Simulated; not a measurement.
# Calculations on CH7AlClN

## 1. Relaxation

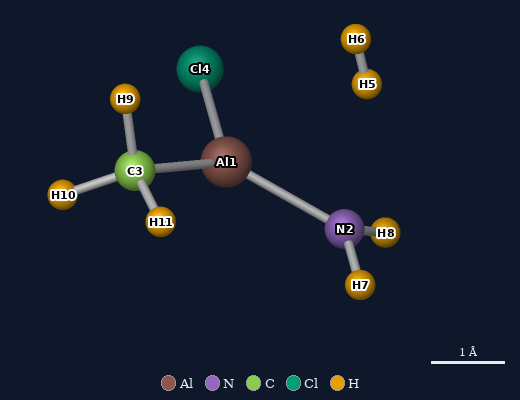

Starting structure of CH7AlClN. The picture is a ball-and-stick view, seen at a tilt.

The run was meant to prepare an end point of a later path (reaction) calculation, from a guessed geometry; whether the relaxed structure still is that end point isn't judged here.

Theory: RKS PBE/6-31G*.

Input file:
```yaml
crystal:
  periodic: [false, false, false]
  atoms:
    - { symbol: Al, position_ang: [-0.127788, 0.709196, 0.079323] }
    - { symbol: "N", position_ang: [1.623658, 0.341896, 0.623083] }
    - { symbol: C, position_ang: [-0.991425, -0.154604, -1.445367] }
    - { symbol: Cl, position_ang: [-1.168308, 2.105021, 1.310493] }
    - { symbol: H, position_ang: [0.194295, -1.2195, 1.590057] }
    - { symbol: H, position_ang: [-0.40223, -1.54744, 1.755054] }
    - { symbol: H, position_ang: [2.287261, -0.158224, 0.032643] }
    - { symbol: H, position_ang: [2.105476, 0.914194, 1.315675] }
    - { symbol: H, position_ang: [-1.873373, -0.732934, -1.118826] }
    - { symbol: H, position_ang: [-1.344304, 0.588217, -2.181047] }
    - { symbol: H, position_ang: [-0.303263, -0.845721, -1.961087] }
basis:
  gaussian: { orbitals: "6-31G*" }
hamiltonian:
  xc: pbe
relax:
  f_tol: 0.03
  max_steps: 50
```

Launched with:
```bash
dft run input.yaml --threads 2 --pin off --max-ram 3072MiB --backend cpu --events-out ev --progress --plain --runs-dir out
```

Question: What does the optimiser find from here?

Answer: The energy falls by 22.4 kJ/mol in 20 accepted moves (22 points after the start). Largest force component: 2.1 eV/Å at the start, 0.0091 eV/Å at the end. The line search rejected the trial steps at points 3, 10 of the run, counted from 0. The atom that moves furthest after the best rigid fit is H6 (1.64 Å). By element the largest moves are H 1.64 Å, Cl 0.69 Å, C 0.36 Å, N 0.35 Å, Al 0.33 Å. Among the contacts that change: Al1–N2 1.870 → 1.787 Å, H5–H6 0.700 → 0.753 Å. Bond angles that change, for instance: Al1–N2–H8 122.0° → 124.5°, Al1–N2–H7 122.5° → 124.7°. Cost: 57 s on 2 threads of Intel(R) Xeon(R) Platinum 8259CL CPU @ 2.50GHz (Skylake/Cascade Lake), on a shared host, peak memory 0.17 GiB.

The structure at the end:

```xyz
11

Al   -0.2519    0.9176   -0.1506
N     1.2748    0.3660    0.5956
C    -1.0786    0.0781   -1.7127
Cl   -1.1712    2.5858    0.8135
H     0.7252   -1.7426    2.2371
H     0.6948   -2.3579    2.6708
H     1.8547   -0.3930    0.2388
H     1.7169    0.8097    1.4003
H    -2.0865   -0.2994   -1.4675
H    -1.1975    0.8048   -2.5350
H    -0.4808   -0.7689   -2.0903
```

The end point in the same view:

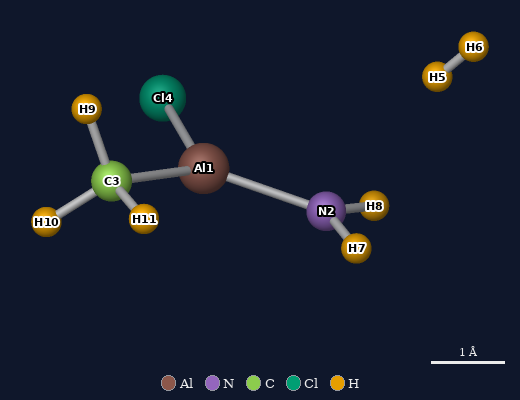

Limits of the set-up: the start holds two separate molecules, 2.3 Å apart at their closest, whose relative position is a soft coordinate and is computed without a dispersion correction.

## 2. Relaxation

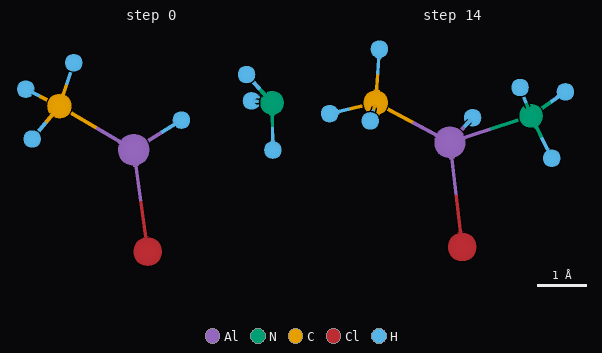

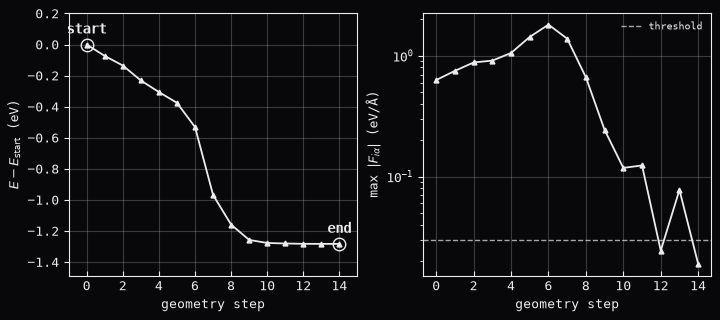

First and last geometry of a relaxation of CH₇AlClN, with the history of the run. Style: ball-and-stick. Shown from a free direction.

The run was meant to prepare an end point of a later path (reaction) calculation, from a guessed geometry; whether the relaxed structure still is that end point isn't judged here.

All numbers below come from RKS PBE/6-31G*. Settings: no spin polarisation; force threshold 0.03 eV/Å; at most 50 steps.

Question: Did the run converge, and what did it change?

Answer: It converged. The atom that moves furthest after the best rigid fit is an H atom (0.94 Å). Largest moves by element: H 0.94 Å, N 0.91 Å, Al 0.36 Å, C 0.33 Å, Cl 0.31 Å. Near-neighbour distances that change, for instance: Al–N 3.212 → 2.093 Å, Al–H 1.545 → 1.610 Å, Al–Cl 2.140 → 2.190 Å, Al–C 1.963 → 1.975 Å. New bonds form, among them: Al–N (3.21 → 2.09 Å). Among the angles between lasting bonds that change: C–Al–H 126.8° → 122.0°, C–Al–Cl 119.3° → 115.5°, H–N–H 110.4° → 108.0°. Among other motions, groups turn about Al–C by about 25°. After 14 geometry steps the energy has fallen by 1.283 eV. The largest force component goes from 0.63 to 0.019 eV/Å. The forces were under the threshold at step 12 (counted from 0), but the run went on from there.

## 3. Path

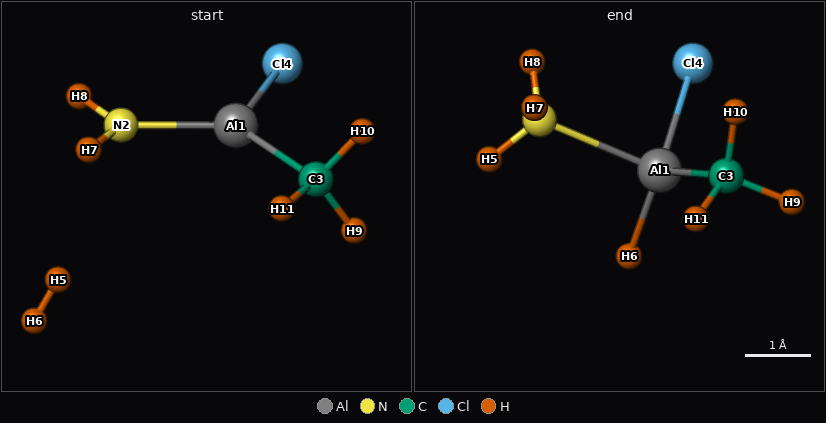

The two relaxed end points of a path for CH₇AlClN, made up at the start of CH$_{5}$AlClN and H$_{2}$. A ball-and-stick model, seen at a tilt.

The calculation used an electronic-structure code, RKS PBE/6-31G*.

Run with 7 movable images; climbing image; force threshold 0.05 eV/Å; iteration limit 60.

Start:
```xyz
11

Al   -0.2139    0.9264   -0.1552
N     1.2784    0.3174    0.6154
C    -1.0476    0.1173   -1.7296
Cl   -1.0833    2.6301    0.7931
H     0.6221   -1.7664    2.2495
H     0.5611   -2.3795    2.6831
H     1.8342   -0.4638    0.2684
H     1.7245    0.7447    1.4267
H    -2.0731   -0.2207   -1.5001
H    -1.1254    0.8470   -2.5541
H    -0.4771   -0.7525   -2.0971
```

End:
```xyz
11

Al   -0.6737    0.0158    0.5488
N     1.4038   -0.0590    0.7885
C    -0.9482   -0.1484   -1.4003
Cl   -0.8971    2.0355    1.3665
H     1.6931   -0.8065    1.4310
H    -1.1244   -1.1402    1.5753
H     1.9188   -0.1797   -0.0926
H     1.6903    0.8392    1.2017
H    -2.0259   -0.1210   -1.6461
H    -0.4748    0.6704   -1.9729
H    -0.5617   -1.1061   -1.7999
```

### Predict the minimum-energy path and its barrier.

The highest point, image 5, lies 16.9 kcal/mol above the start and 30.8 kcal/mol above the end; the end is at −13.9 kcal/mol relative to the start. Breaking: H5–H6 (0.75 → 1.00 at the top → 2.84 Å). Forming: Al1–H6 (4.43 → 1.84 at the top → 1.61 Å), N2–H5 (2.73 → 1.45 at the top → 1.03 Å). The band converged in 13 iterations. The largest component of the band force went from 3.5 to 0.031 eV/Å. The climbing image converged on the top of the path. Its vibrational analysis gives one imaginary mode (1111i cm⁻¹), as a transition state must have.

Energies of the converged images:

| image | path (Å) | E (kcal/mol) |
| --- | --- | --- |
| 0 | 0.00 | 0.0 |
| 1 | 0.80 | 0.1 |
| 2 | 1.59 | 0.3 |
| 3 | 2.39 | 0.7 |
| 4 | 3.18 | 3.9 |
| 5 | 3.98 | 16.9 |
| 6 | 4.66 | -5.8 |
| 7 | 5.35 | -13.0 |
| 8 | 6.03 | -13.9 |

The geometry at the top of the path:

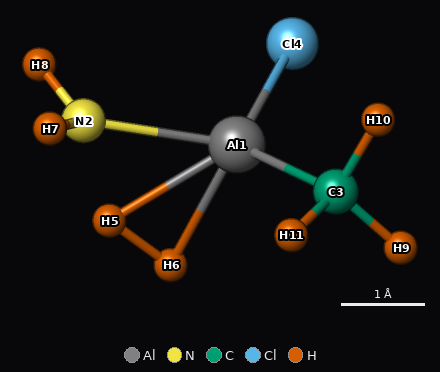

Limits of the set-up: the start holds two separate molecules, 2.7 Å apart at their closest, whose relative position is a soft coordinate and is computed without a dispersion correction.
